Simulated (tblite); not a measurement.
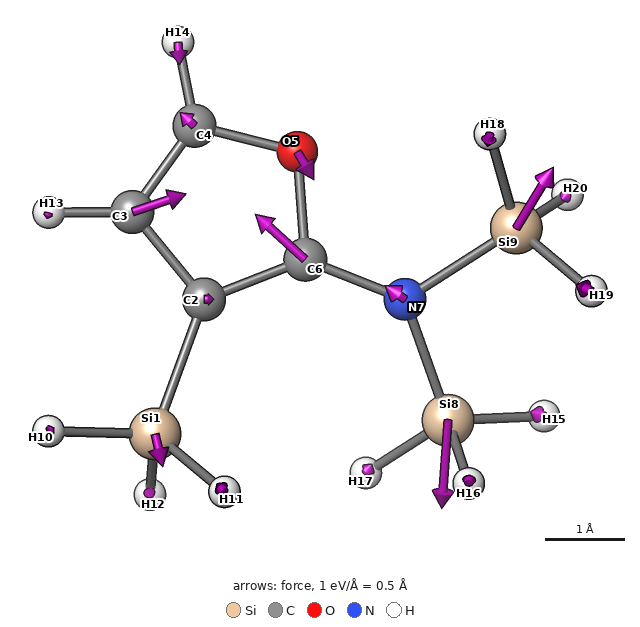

Starting geometry of C₄H₁₁NOSi₃ with the computed forces as purple arrows. A ball-and-stick model, seen face on.

These are results of tblite, GFN2-xTB geometry optimisation, gas phase, not measurements. 

Q: What follows when this structure is relaxed?

A: It isn't relaxed: the largest force vector, on Si8, is 2.42 eV/Å. The final displacements have little in common with the starting forces (cosine between the two patterns 0.16). Over 111 geometry steps the energy falls by 11.1 kcal/mol. H20 moves most after the best rigid fit: 0.93 Å. By element the largest moves are H 0.93 Å, Si 0.26 Å, O 0.21 Å, C 0.21 Å, N 0.13 Å. Some distances before and after: Si8–Si9 2.723 → 3.098 Å, O5–Si9 2.989 → 2.618 Å, N7–Si8 1.698 → 1.742 Å, N7–Si9 1.721 → 1.759 Å. Among the angles between lasting bonds that change: Si8–N7–Si9 105.6° → 124.4°, C6–N7–Si9 124.6° → 111.4°, N7–Si9–H19 111.0° → 103.6°. Among other motions, torsion angles change about N7–Si9 by about 30°.

The GFN2-xTB geometry optimisation behind this (20 atoms in its input) needed 2 s of wall time on one thread of Arm Neoverse N1, with a peak memory of 0.18 GiB. The host was shared with other jobs, which can slow a run.
